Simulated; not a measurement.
# CdI4 (charge -2): geometry optimisation, by script

What geometry does CdI4 (charge -2) take? The task is a geometry optimisation, for CdI4 (charge -2). SMILES: I[Cd-2](I)(I)I.

Program: the Python package of the program. Level of theory: PBE0+D4/def2-SVP. These are calculated values, not measurements.

## 1. The structure

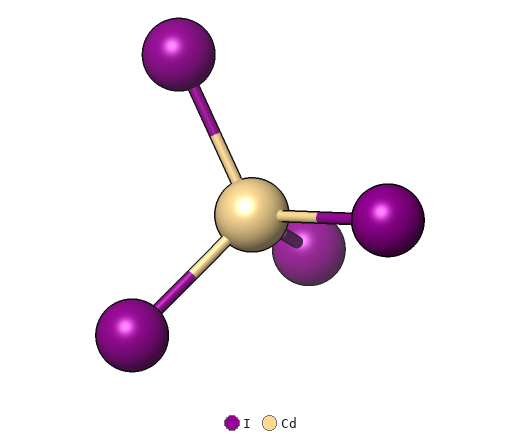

The starting structure, viewed from a chosen angle; iodine purple, cadmium orange.

The script holds or builds the structure itself.

## 2. The code

The input, run_opt.py:

```python
import itertools
import warnings

import dft as az
from ase.data import atomic_numbers, covalent_radii
import numpy as np
import pandas as pd

GEOMETRY = """
I    -1.08450   -1.16300    2.26690
Cd   -0.00000    0.00000    0.00000
I    -0.86060    2.62490   -0.19250
I     2.76350   -0.05550    0.16620
I    -0.81840   -1.40640   -2.24050
"""

warnings.simplefilter("ignore", az.DeckWarning)

mol = az.Crystal.molecule()
for line in GEOMETRY.strip().splitlines():
    symbol, *xyz = line.split()
    mol = mol.atom(symbol, [float(v) for v in xyz])

setup = (
    mol.calculation()
    .basis(gaussian="def2-SVP")
    .functional("PBE0", dispersion="d4")
    .charge(-2)
)
symbols = [site.symbol for site in mol.cartesian_sites]
start = np.array([site.position_ang for site in mol.cartesian_sites], dtype=float)
def progress(event):
    if event["event"] == "relax_step":
        row = event["data"]
        print(f"step {row['step']:3d}  E = {row['lagrangian_ev']:.6f} eV  largest force component {row['allowed_force_max_ev_ang']:.4f} eV/A")


r = setup.relax(force_tolerance=0.02, max_steps=100).session().plan().execute(on_event=progress).report
end = np.array(r["positions_ang"])

print("reference energy %16.6f eV" % r["reference_energy_ev"])
print("total energy     %16.6f eV" % r["free_energy_ev"])
print("occupied orbitals outside the frozen core (up, down):", r["n_occupied"], " frozen:", r["n_frozen"], " virtual:", r["n_virtual"])

radius = [covalent_radii[atomic_numbers[s]] for s in symbols]
span = lambda where, i, j: np.linalg.norm(where[i] - where[j])
bonded = [(i, j) for i, j in itertools.combinations(range(len(symbols)), 2) if min(span(start, i, j), span(end, i, j)) < 1.2 * (radius[i] + radius[j])]
print("pair        before    after (A)")
for i, j in bonded:
    print(f"{symbols[i]}{i}-{symbols[j]}{j}".ljust(10), f"{span(start, i, j):8.4f} {span(end, i, j):8.4f}")

charges = r["charge_distribution"]
table = pd.DataFrame({"atom": symbols, "mulliken": charges["mulliken_charges_e"], "lowdin": charges["lowdin_charges_e"]})
print(table.round(3).to_string())
print("dipole (e A):", np.round(charges["dipole_moment_e_ang"], 4) + 0.0)
with open("cdi4_opt.xyz", "w") as handle:
    handle.write(f"{len(symbols)}\nrelaxed CdI4(2-)\n")
    handle.writelines(f"{s:2s} {x:11.6f} {y:11.6f} {z:11.6f}\n" for s, (x, y, z) in zip(symbols, end))
```

## 3. The calls as engine input

The engine receives this input:

```yaml
crystal:
  periodic: [false, false, false]
  atoms:
    - { symbol: I, position_ang: [-1.0845, -1.163, 2.2669] }
    - { symbol: Cd, position_ang: [-0.0, 0.0, 0.0] }
    - { symbol: I, position_ang: [-0.8606, 2.6249, -0.1925] }
    - { symbol: I, position_ang: [2.7635, -0.0555, 0.1662] }
    - { symbol: I, position_ang: [-0.8184, -1.4064, -2.2405] }
basis:
  gaussian:
    orbitals: def2-SVP
hamiltonian:
  xc: pbe0
  dispersion: d4
total_charge: -2.0
relax:
  f_tol: 0.02
  max_steps: 100
```

## 4. The run

Launch:

```
> python run_opt.py
```

The log of the run:

```text
step   1  E = -36976.991194 eV  largest force component 0.5432 eV/A
step   2  E = -36977.082840 eV  largest force component 0.0593 eV/A
step   3  E = -36977.084170 eV  largest force component 0.0094 eV/A
reference energy    -36976.758187 eV
total energy        -36977.084200 eV
occupied orbitals outside the frozen core (up, down): [61, 61]  frozen: 0  virtual: [74, 74]
pair        before    after (A)
I0-Cd1       2.7690   2.8578
Cd1-I2       2.7691   2.8578
Cd1-I3       2.7690   2.8578
Cd1-I4       2.7690   2.8578
  atom  mulliken  lowdin
0    I    -0.643  -0.303
1   Cd     0.572  -0.790
2    I    -0.643  -0.303
3    I    -0.643  -0.303
4    I    -0.643  -0.303
dipole (e A): [0. 0. 0.]
```

Run time: 74 s. Hardware: 1 thread of Arm Neoverse V2, shared host; peak memory 0.66 GiB.

File cdi4_opt.xyz afterwards:

```xyz
5
relaxed CdI4(2-)
I    -1.119278   -1.200278    2.339576
Cd   -0.000000   -0.000003    0.000019
I    -0.888168    2.708994   -0.198686
I     2.852067   -0.057265    0.171504
I    -0.844621   -1.451448   -2.312313
```

## 5. The run's own record

From the engine's report, whether the script printed it or not:

```tsv
item	value
SCF cycles in all	43
orbitals	135
total energy (eV)	-36977.08420
```

## 6. How the relaxation went

The steps of the relaxation:

```csv
step,E - E(step 1) (eV),largest force component (eV/Å)
1,0.0000,0.5432
2,-0.0916,0.0593
3,-0.0930,0.0094
```

Step 1 is the start.

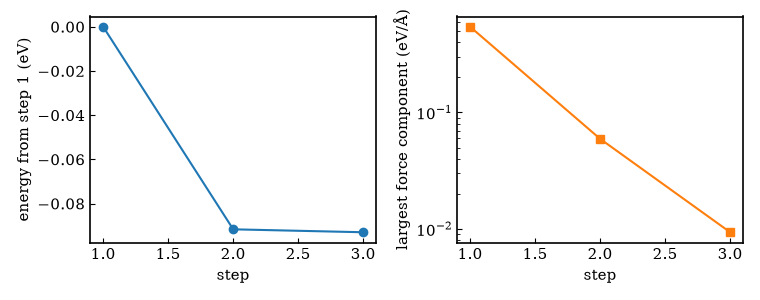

Energy and largest force along the relaxation.

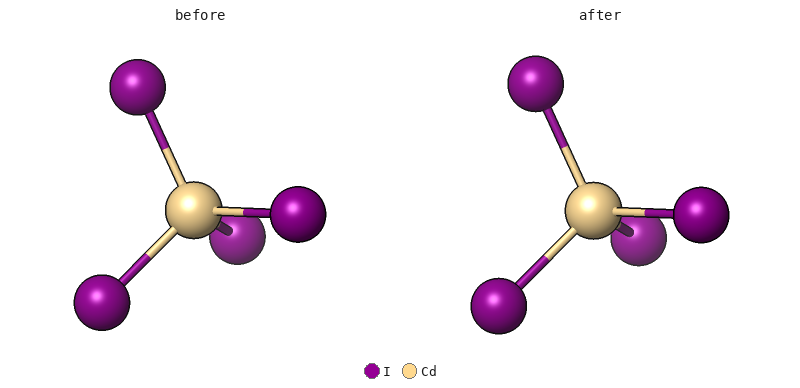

Before and after, at one scale.

Before: Bond lengths: I1–Cd2 2.769 Å, Cd2–I3 2.769 Å, Cd2–I4 2.769 Å, Cd2–I5 2.769 Å. Angles: I1–Cd2–I3 109.5°, I1–Cd2–I4 109.5°, I1–Cd2–I5 109.5°, I3–Cd2–I4 109.5°, I3–Cd2–I5 109.5°, I4–Cd2–I5 109.5°.

After: Bond lengths: I1–Cd2 2.858 Å, Cd2–I3 2.858 Å, Cd2–I4 2.858 Å, Cd2–I5 2.858 Å. Angles: I1–Cd2–I3 109.5°, I1–Cd2–I4 109.5°, I1–Cd2–I5 109.5°, I3–Cd2–I4 109.5°, I3–Cd2–I5 109.5°, I4–Cd2–I5 109.5°.

## 7. What came out

| quantity | value |
| --- | --- |
| total energy | -36977.0842 eV |
| moves of the relaxation | 2 |
| energy gained | 0.093 eV |
| last largest force component | 0.0094 eV/Å |

What this shows: After 2 moves the largest shift is 0.089 Å. Notes:
- The end point is the stationary point reached from this start; no frequency run checks that it is a minimum, and the basis set is modest.
- def2 sets replace the cores of elements past krypton by effective core potentials.
- The Löwdin charges here are taken after orthogonalising the functions within each atom; they differ from plain Löwdin charges, and their signs can be unphysical.
- An ion's dipole depends on the origin; the program takes it about the centre of nuclear charge.
- Total less reference energy is the dispersion correction.
- Anions want diffuse functions, which this basis lacks. The dipole of an ion depends on the origin.

A small anion of this charge may not be bound in the gas phase; the finite basis can hold electrons that would leave.
